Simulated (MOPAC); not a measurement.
**Geometry relaxation of PO (charge +1)**

PO (Phosphorus monoxide), charge +1, computed with PM6-ORG, closed shell, dispersion built in (MOPAC 23.2.5).

The geometry was optimised with PM6-ORG.

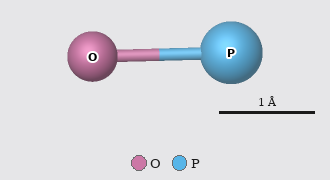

The starting structure (ball-and-stick view, seen at a tilt). Bond lengths as drawn: O–P 1.47 Å.

**Input (mol.mop)**
```
CHARGE=1 GNORM=0.05 CYCLES=300 DISP PM6-ORG AUX(PRECISION=9) THREADS=1
optimise of OP

O     -0.006127 +1    -0.004315 +1    -0.009540 +1
P     -0.006225 +1    -0.004982 +1     1.461063 +1
```

Launched with:
```bash
mopac mol.mop
```

**What the program printed**
```
MOPAC v23.2.5
PM6-ORG CALCULATION RESULTS

 *  PM6-ORG    - The PM6-ORG Hamiltonian to be used
 *
 *
 *
 *                 CHARGE ON SYSTEM = +1
 *
 *
 *
 *  THREADS=1  - MULTI-THREADING NOT USED
 *  CYCLES=    - DO A MAXIMUM OF 300 STEPS
 *  GNORM      - EXIT WHEN GRADIENT NORM DROPS BELOW 0.050
 *  AUX        - OUTPUT AUXILIARY INFORMATION
 *  DISP       - PRINT DISPERSION AND HYDROGEN BOND ENERGIES
CHARGE=1 GNORM=0.05 CYCLES=300 DISP PM6-ORG AUX(PRECISION=9) THREADS=1
 optimise of OP

   ATOM   CHEMICAL          X               Y               Z
  NUMBER   SYMBOL      (ANGSTROMS)     (ANGSTROMS)     (ANGSTROMS)

     1       O         -0.00612700  *  -0.00431500  *  -0.00954000  *
     2       P         -0.00622500  *  -0.00498200  *   1.46106300  *

          CARTESIAN COORDINATES

    NO.       ATOM           X           Y           Z

     1         O         -0.0061     -0.0043     -0.0095
     2         P         -0.0062     -0.0050      1.4611

           Empirical Formula: O P  =     2 atoms

      MOLECULAR POINT GROUP   :   C*v

      RHF CALCULATION, NO. OF DOUBLY OCCUPIED LEVELS = 5

          Geometry optimization using EF

          DIAGONAL MATRIX USED AS START HESSIAN
```

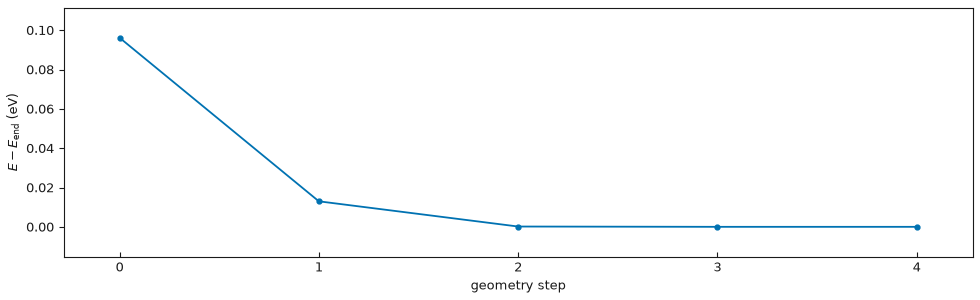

Progress of the relaxation, step by step (steps are counted from 0).

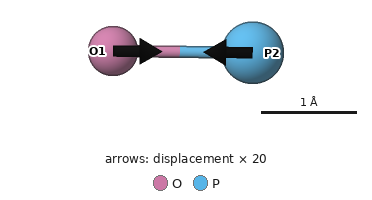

The starting structure with the displacements as black arrows, magnified 20 times (ball-and-stick view, seen at a tilt). The two geometries are laid on each other by the best rigid fit. The largest moves after the best rigid fit, 0.026 Å, are those of O1 and P2. Largest moves by element: P 0.026 Å, O 0.026 Å. Among the contacts that change: O1–P2 1.471 → 1.418 Å. After 4 geometry steps the energy has fallen by 0.096 eV. Largest force component: 3.5 eV/Å at the start, under 0.0001 eV/Å at the end. (Atoms are counted from 1 in the order of the input.)

```
 CYCLE:     1 TIME:   0.016 TIME LEFT:  2.00D  GRAD.:   115.348 HEAT:  178.2862
 CYCLE:     2 TIME:   0.000 TIME LEFT:  2.00D  GRAD.:    46.616 HEAT:  176.3682
 CYCLE:     3 TIME:   0.008 TIME LEFT:  2.00D  GRAD.:     4.956 HEAT:  176.0725
 CYCLE:     4 TIME:   0.000 TIME LEFT:  2.00D  GRAD.:     0.117 HEAT:  176.0690
 CYCLE:     5 TIME:   0.000 TIME LEFT:  2.00D  GRAD.:     0.001 HEAT:  176.0690

     GRADIENT =  0.00062 IS LESS THAN CUTOFF =  0.05000

 -------------------------------------------------------------------------------
 CHARGE=1 GNORM=0.05 CYCLES=300 DISP PM6-ORG AUX(PRECISION=9) THREADS=1
 optimise of OP

     GEOMETRY OPTIMISED USING EIGENVECTOR FOLLOWING (EF).
     SCF FIELD WAS ACHIEVED

                              PM6-ORG CALCULATION

          FINAL HEAT OF FORMATION =        176.06897 KCAL/MOL =     736.67258 KJ/MOL

          TOTAL ENERGY            =      -9907.85419 KCAL/MOL = ELECTRONIC ENERGY + CORE-CORE REPULSION
          ENERGY OF ATOMS         =      10083.95281 KCAL/MOL
                              SUM =        176.09862 KCAL/MOL
          DISPERSION ENERGY       =         -0.02964 KCAL/MOL
                              SUM =        176.06897 KCAL/MOL = FINAL HEAT OF FORMATION

          TOTAL ENERGY            =       -429.64522 EV
          ELECTRONIC ENERGY       =       -667.80439 EV
          CORE-CORE REPULSION     =        238.15917 EV
          COSMO AREA              =         64.55 SQUARE ANGSTROMS
          COSMO VOLUME            =         47.33 CUBIC ANGSTROMS

          GRADIENT NORM           =          0.00062          =       0.00044 PER ATOM
          IONIZATION POTENTIAL    =         19.737359 EV
          HOMO LUMO ENERGIES (EV) =        -19.737 -7.802
          NO. OF FILLED LEVELS    =          5
          MOLECULAR WEIGHT        =         46.9732         POINT GROUP:  C*v

          MOLECULAR DIMENSIONS (Angstroms)

            Atom       Atom       Distance
            P     2    O     1     1.41824
            P     2    O     1     0.00000
            O     1    P     2     0.00000

          SCF CALCULATIONS        =          8

          WALL-CLOCK TIME         =      0.031 SECONDS
          COMPUTATION TIME        =      0.021 SECONDS

   ATOM   CHEMICAL          X               Y               Z
  NUMBER   SYMBOL      (ANGSTROMS)     (ANGSTROMS)     (ANGSTROMS)

     1       O         -0.00612826  *  -0.00432516  *   0.01664109  *
     2       P         -0.00622374  *  -0.00497184  *   1.43488191  *

                             CARTESIAN COORDINATES

   1    O       -0.006128256    -0.004325155     0.016641092
   2    P       -0.006223744    -0.004971845     1.434881908

           Empirical Formula: O P  =     2 atoms

      MOLECULAR POINT GROUP   :   C*v

                  EIGENVALUES
 -48.25455 -25.92922 -21.48703 -21.48703 -19.73736  -7.80186  -7.80186  -4.63435
  82.00138  82.00138  82.81708  82.81708  83.53515

              NET ATOMIC CHARGES AND DIPOLE CONTRIBUTIONS

  ATOM NO.   TYPE          CHARGE      No. of ELECS.   s-Pop       p-Pop       d-Pop
    1          O          -0.364221        6.3642     1.91463     4.44959
    2          P           1.364221        3.6358     1.89575     1.70262     0.03741
 DIPOLE           X         Y         Z       TOTAL
 POINT-CHG.    -0.000    -0.002     4.801     4.801
 HYBRID         0.000     0.000    -0.799     0.799
 SUM           -0.000    -0.002     4.003     4.003

          ATOMIC ORBITAL ELECTRON POPULATIONS

     Atom    s        px        py        pz      x^2-y^2     xz        z^2       yz        xy
    1  O   1.91463   1.52576   1.52576   1.39806
    2  P   1.89575   0.46548   0.46548   0.77166   0.00000   0.00876   0.01989   0.00876   0.00000

 *                    *
 * JOB ENDED NORMALLY *
 *                    *

 TOTAL JOB TIME:             0.03 SECONDS

 == MOPAC DONE ==
```

**Trajectory as extended XYZ (Å, eV, eV/Å), 5 frames, from step=0 to step=4**
```
2
Properties=species:S:1:pos:R:3:forces:R:3 step=0 energy=7.73122
O    -0.0061   -0.0043   -0.0095   -0.0002  -0.0016   3.5369
P    -0.0062   -0.0050    1.4611    0.0002   0.0016  -3.5369
2
Properties=species:S:1:pos:R:3:forces:R:3 step=1 energy=7.64805
O    -0.0061   -0.0043    0.0258    0.0001   0.0007  -1.4294
P    -0.0062   -0.0050    1.4257   -0.0001  -0.0007   1.4294
2
Properties=species:S:1:pos:R:3:forces:R:3 step=2 energy=7.63523
O    -0.0061   -0.0043    0.0156    0.0000  -0.0001   0.1520
P    -0.0062   -0.0050    1.4359    0.0000   0.0001  -0.1520
2
Properties=species:S:1:pos:R:3:forces:R:3 step=3 energy=7.63507
O    -0.0061   -0.0043    0.0166    0.0000   0.0000   0.0036
P    -0.0062   -0.0050    1.4349    0.0000   0.0000  -0.0036
2
Properties=species:S:1:pos:R:3:forces:R:3 step=4 energy=7.63507
O    -0.0061   -0.0043    0.0166    0.0000   0.0000   0.0000
P    -0.0062   -0.0050    1.4349    0.0000   0.0000   0.0000
```

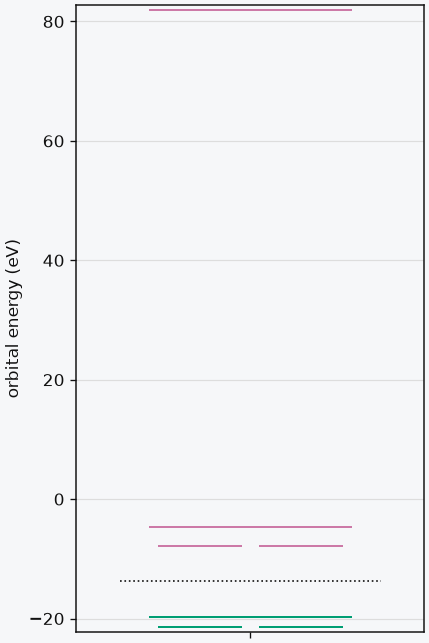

Orbital energies near the frontier; the dotted line parts filled from empty levels, and levels within 0.02 eV of each other stand side by side. Highest filled −19.74 eV, lowest empty −7.80 eV, 11.94 eV apart.

**Summary**

| quantity | value |
| --- | --- |
| outcome | converged |
| total energy | −15.789171 hartree |
| dispersion energy | −0.000047 hartree |
| heat of formation | 176.07 kcal/mol |
| basis functions | 13 |
| largest force | 0.000 eV/Å |
| HOMO | −19.74 eV |
| LUMO | −7.80 eV |
| hardware | 1 thread of Arm Neoverse N1, 98 GiB of memory available, shared host |
| peak memory | 0.071 GiB |

**Notes**

MOPAC's energies along a path are heats of formation.
